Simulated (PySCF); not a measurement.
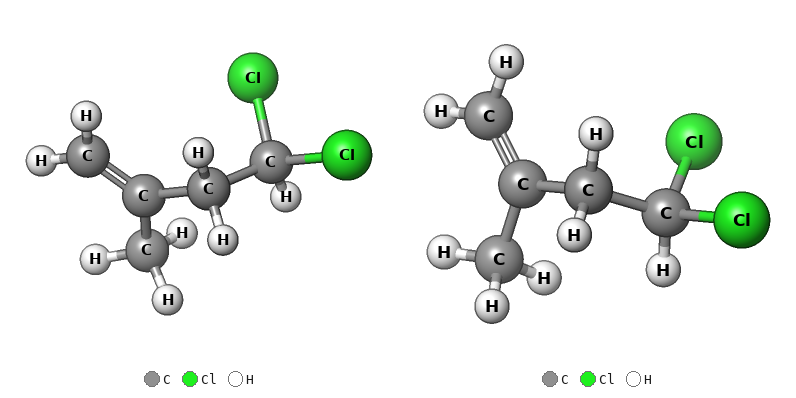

Two views of one molecule.

The geometry was computed by an optimisation with GFN2-xTB. No frequency run is at hand to confirm it as a minimum.

**Count the atoms of each element.**

C5H8Cl2, 15 atoms: 5 carbon, 8 hydrogen and 2 chlorine.

**Give the symmetry (Schoenflies symbol).**

C1.

**Name functional groups in it.**

Among them: alkene, C–Cl bond.

The parts below concern this one geometry. Atoms keep their numbers from picture to picture.

**Shape**

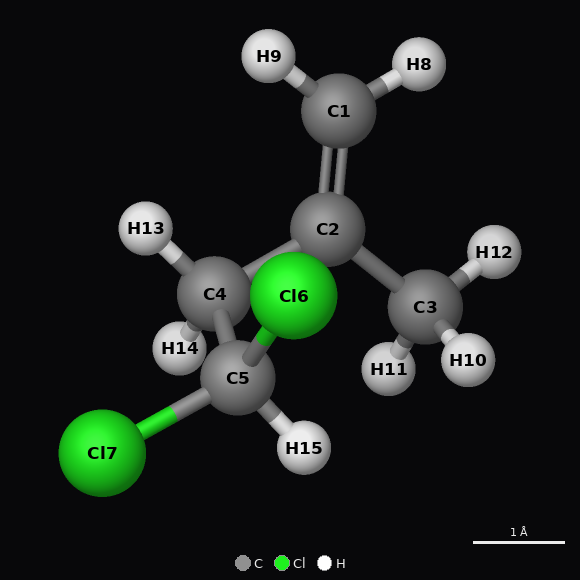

Numbered structure. No frequency run is at hand to confirm it as a minimum.

**Describe the coordination of atom 4.**

C4 has 4 neighbours (C2 at 1.51, C5 at 1.52, H13 at 1.09, H14 at 1.09 Å); the arrangement is tetrahedral.

**How are the neighbours of atom 3 arranged?**

C3 has 4 neighbours (C2 at 1.50, H10 at 1.09, H11 at 1.09, H12 at 1.09 Å); the arrangement is tetrahedral.

**Describe the coordination of atom 1.**

C1 has 3 neighbours (C2 at 1.32, H8 at 1.08, H9 at 1.08 Å); the arrangement is trigonal planar.

**Describe the coordination of atom 5.**

C5 has 4 neighbours (C4 at 1.52, Cl6 at 1.78, Cl7 at 1.78, H15 at 1.09 Å); the arrangement is tetrahedral.

**What is the dihedral angle C2–C4–C5–Cl7?**

179° in size, that is anti.

**Excitation**

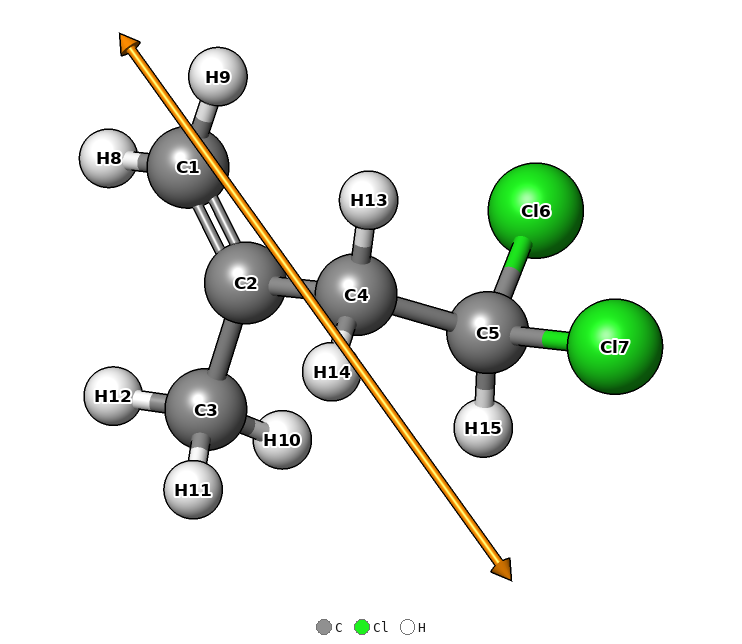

The double arrow shows the direction of the transition dipole to excited singlet state 5 (its length means nothing). No frequency run is at hand to confirm it as a minimum. Level of theory: TDDFT PBE0/def2-SVPD, vertical, gas phase, core orbitals frozen in the response (PySCF 2.14.0).

**How is the transition polarised?**

Nearly parallel to the C1–C2 bond.

**Where does the transition lie, and how strong is it?**

7.09 eV (175 nm), oscillator strength 0.086, of mixed character, with the largest part HOMO → LUMO+2 (weight 0.29); transition dipole 1.79 D.

**NMR shielding**

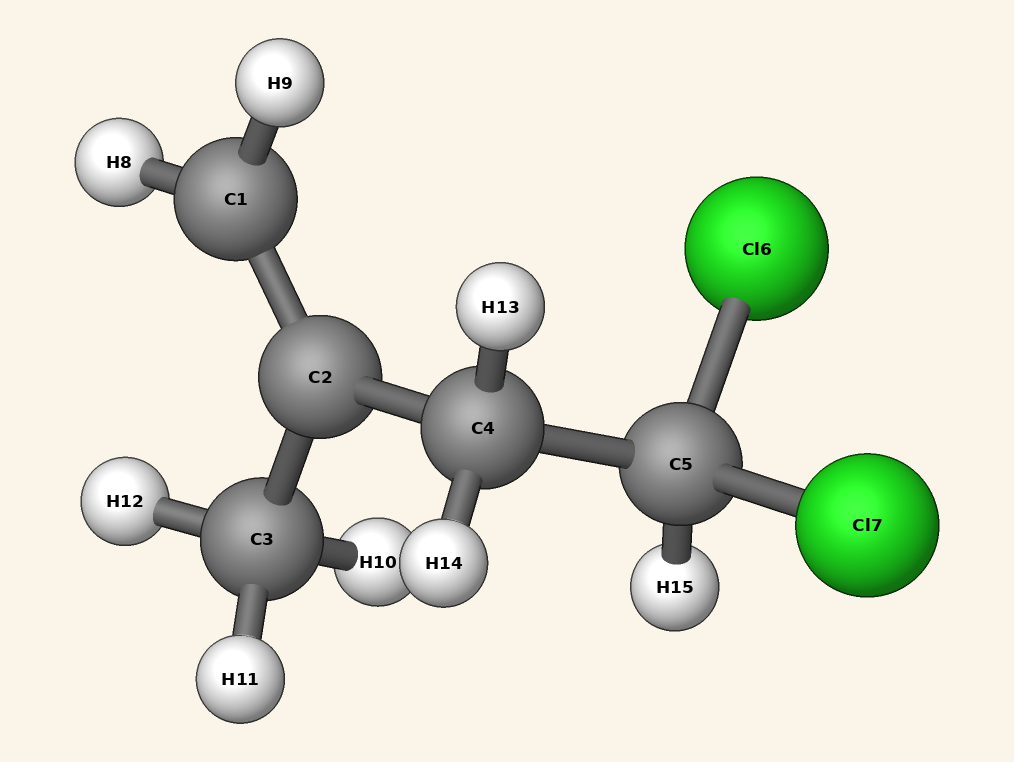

No frequency run is at hand to confirm it as a minimum. Properties computed with GIAO PBE0/pcSseg-1 NMR shielding, non-relativistic, gas phase (PySCF 2.14.0). Principal shieldings σ11 ≤ σ22 ≤ σ33, span Ω = σ33 − σ11, skew κ = 3(σiso − σ22)/Ω.

**Which C atom has the most anisotropic shielding?**

C2, with a span of 242 ppm.

Give the shielding tensors of the C atoms.

```tsv
atom	σ11	σ22	σ33	σiso	Ω	κ
C1	−43.2	85.8	142.8	61.8	186.0	−0.39
C2	−81.7	39.7	159.9	39.3	241.6	−0.01
C3	145.9	156.6	188.1	163.5	42.2	0.49
C4	107.9	126.5	152.2	128.9	44.3	0.16
C5	60.0	116.5	128.0	101.5	68.0	−0.66
```

Shieldings and span in ppm.

**Quadrupole coupling**

No frequency run is at hand to confirm it as a minimum. Electric field gradients from the ground-state density, PBE0/pcSseg-1 (PySCF 2.14.0), non-relativistic apart from any core potentials.

Give the largest field-gradient component, the quadrupole coupling constant and the asymmetry for 35Cl at Cl6 (Q = −81.7 mb), 35Cl at Cl7 (Q = −81.7 mb), 2H at H8 (Q = 2.86 mb), 2H at H9 (Q = 2.86 mb).

```csv
atom,V_zz (a.u.),e²qQ/h (MHz),η
Cl6,4.081,−78.3,0.03
Cl7,4.069,−78.1,0.03
H8,0.338,0.227,0.06
H9,0.338,0.227,0.06
```

Wall-clock times with 15 atoms in the input: PBE0/pcSseg-1 NMR shielding, 30 s; TDDFT PBE0/def2-SVPD, 41 s. They ran on one thread of Intel Xeon Platinum 8259CL. This isn't a like-for-like benchmark. The hosts were shared with other jobs, which can slow a run.
